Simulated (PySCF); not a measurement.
## Run report: C3H7NO2, NMR shielding calculation

- system: C3H7NO2
- method: GIAO KT3/pcSseg-2 NMR shielding, non-relativistic, gas phase (PySCF 2.14.0)

The geometry comes from this level: PBE0-D3(BJ)/def2-TZVP. Figures and captions count atoms from 1; the log counts them from 0 in places.

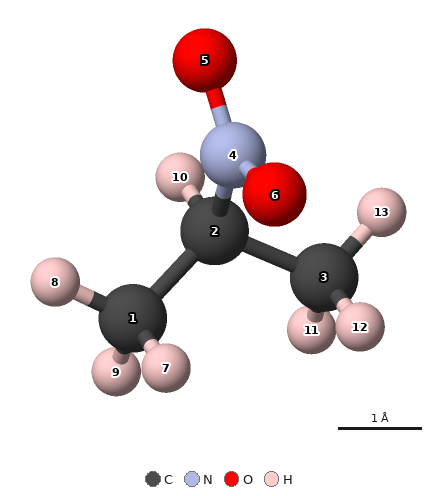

The structure (ball-and-stick view, seen at a tilt; atoms are numbered from 1 in the order of the input). Bond lengths as drawn: C–C 1.51 Å, C–H 1.09 Å, C–N 1.51 Å and N–O 1.21 Å.

**The input**
```
{"job": {"kind": "nmr", "xc": "KT3", "basis": "pcSseg-2", "pop": false}, "charge": 0, "multiplicity": 1}
C     -1.061975    -0.900419    -0.120479
C     -0.095562     0.246589    -0.329283
C      1.355463    -0.183188    -0.310269
N     -0.315512     1.259503     0.769204
O     -0.716717     2.353694     0.444547
O     -0.079684     0.906026     1.901977
H     -0.857874    -1.402779     0.825796
H     -2.097000    -0.554624    -0.122544
H     -0.940422    -1.620285    -0.931615
H     -0.331932     0.797459    -1.238828
H      1.529010    -0.883852    -1.128744
H      1.594373    -0.678277     0.631512
H      2.025080     0.668489    -0.441639
```

The first line tells a small driver script what to run in PySCF; the rest is the geometry in Å.

Machine: 1 CPU thread, shared host.

Command:
```bash
OMP_NUM_THREADS=1 python <driver script> task.json out
```

**The program's output**
```
coarse grid: 10832 points
cycle   1  E = -328.1587077046  dE =  9.450e-01  |g| = 1.260e+00  |ddm| = 2.404e+00
cycle   2  E = -327.1956194061  dE =  9.631e-01  |g| = 2.665e+00  |ddm| = 2.740e+00
cycle   3  E = -328.4329049113  dE = -1.237e+00  |g| = 2.518e-01  |ddm| = 2.169e+00
cycle   4  E = -328.4332649732  dE = -3.601e-04  |g| = 2.707e-01  |ddm| = 3.537e-01
cycle   5  E = -328.4420657781  dE = -8.801e-03  |g| = 1.808e-01  |ddm| = 2.261e-01
cycle   6  E = -328.4488065517  dE = -6.741e-03  |g| = 1.635e-02  |ddm| = 1.120e-01
cycle   7  E = -328.4488579240  dE = -5.137e-05  |g| = 5.356e-03  |ddm| = 1.678e-02
cycle   8  E = -328.4488643445  dE = -6.420e-06  |g| = 1.108e-03  |ddm| = 5.852e-03
final grid: 104640 points
cycle   9  E = -328.4664060824  dE = -4.933e-04  |g| = 1.333e-02  |ddm| = 1.483e-01
cycle  10  E = -328.4663217724  dE =  8.431e-05  |g| = 2.534e-02  |ddm| = 2.610e-02
cycle  11  E = -328.4664327692  dE = -1.110e-04  |g| = 4.156e-03  |ddm| = 1.747e-02
cycle  12  E = -328.4664359658  dE = -3.197e-06  |g| = 9.666e-04  |ddm| = 3.356e-03
cycle  13  E = -328.4664361181  dE = -1.523e-07  |g| = 5.044e-04  |ddm| = 1.086e-03
cycle  14  E = -328.4664361533  dE = -3.518e-08  |g| = 3.345e-04  |ddm| = 4.530e-04
cycle  15  E = -328.4664361760  dE = -2.273e-08  |g| = 5.423e-05  |ddm| = 2.245e-04
cycle  16  E = -328.4664361767  dE = -6.642e-10  |g| = 8.834e-06  |ddm| = 4.877e-05
```

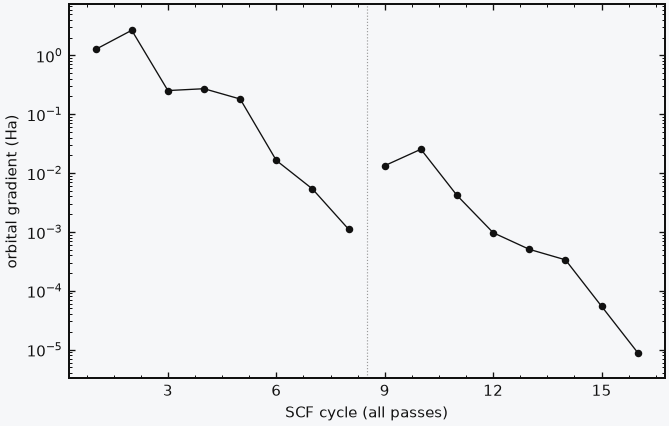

Convergence of the self-consistent field: orbital gradient against the SCF cycle. The dotted line marks the change from a coarse to the final integration grid. The first 8 cycles use a coarse grid, the final grid takes over at cycle 9, and the field converges after 16 cycles in all.

```
converged SCF energy = -328.4664361767

GIAO shielding tensors (ppm)
atom      isotropic    diamagn.    paramagn.     s11        s22        s33       span
  0 C      159.199     243.382     -84.183    144.454    149.548    183.594     39.140
  1 C      100.520     247.563    -147.043     70.675     75.045    155.840     85.166
  2 C      159.634     243.361     -83.727    144.834    150.707    183.361     38.526
  3 N     -139.243     307.987    -447.230   -240.735   -218.808     41.813    282.548
  4 O     -299.417     393.173    -692.590   -633.298   -368.204    103.251    736.549
  5 O     -261.907     396.721    -658.628   -588.980   -383.348    186.609    775.589
  6 H       29.965      31.097      -1.132     26.866     28.956     34.073      7.207
  7 H       30.040      29.541       0.499     26.216     27.966     35.937      9.721
  8 H       30.581      30.427       0.154     27.201     28.631     35.911      8.710
  9 H       27.013      31.857      -4.844     25.484     25.734     29.822      4.338
 10 H       30.609      30.425       0.184     27.213     28.656     35.957      8.744
 11 H       29.916      31.078      -1.162     26.863     28.834     34.051      7.188
 12 H       30.081      29.533       0.549     26.273     27.942     36.029      9.756
```

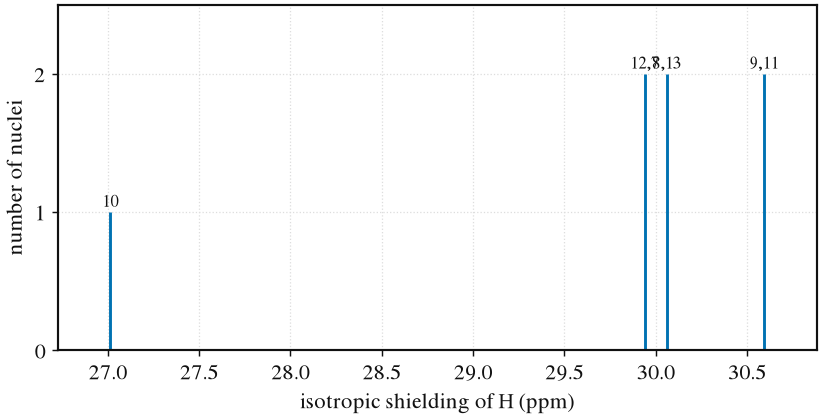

Isotropic shieldings of the hydrogen nuclei in this fixed geometry, labelled by atom number; shielding grows to the right, so chemical shift grows to the left. The least shielded is H10 (27.0 ppm), the most shielded H11 (30.6 ppm).

**Summary**

```json
{"quantity": "outcome", "value": "converged"}
{"quantity": "total energy", "value": "−328.466436 hartree"}
{"quantity": "HOMO", "value": "−6.94 eV"}
{"quantity": "LUMO", "value": "−2.73 eV"}
{"quantity": "dipole moment", "value": "3.67 D"}
{"quantity": "isotropic shielding, C", "value": "100.5 to 159.6 ppm"}
{"quantity": "isotropic shielding, N", "value": "−139.2 ppm"}
{"quantity": "isotropic shielding, O", "value": "−299.4 to −261.9 ppm"}
{"quantity": "isotropic shielding, H", "value": "27.0 to 30.6 ppm"}
{"quantity": "wall time", "value": "61 s"}
{"quantity": "peak memory", "value": "1 GiB"}
```

Hardware used: one thread of Intel Xeon Platinum 8488C. The machine was shared with other jobs.
